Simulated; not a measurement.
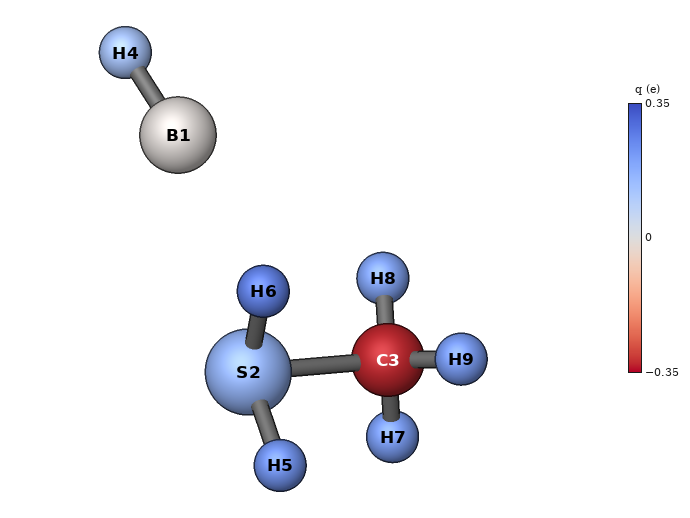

Atoms are coloured by their Mulliken charges. State: charge +1, singlet. The geometry was computed by an optimisation with PBE0-D4/def2-TZVP. No frequency run is at hand to confirm it as a minimum. Properties computed with RKS PBE0-D4/def2-TZVP.

List the Mulliken charges.

```
atom  value (e)
  B1      −0.01
  S2       0.15
  C3      −0.33
  H4       0.12
  H5       0.22
  H6       0.26
  H7       0.20
  H8       0.19
  H9       0.21
```

Mulliken values depend strongly on the basis set and can even reverse the polarity of a bond.

Time and hardware: the PBE0-D4/def2-TZVP run behind this (9 atoms in its input) took 21 s of wall time on 2 threads of Arm Neoverse V2. The host was shared, so the time is rough. The program was a development build.
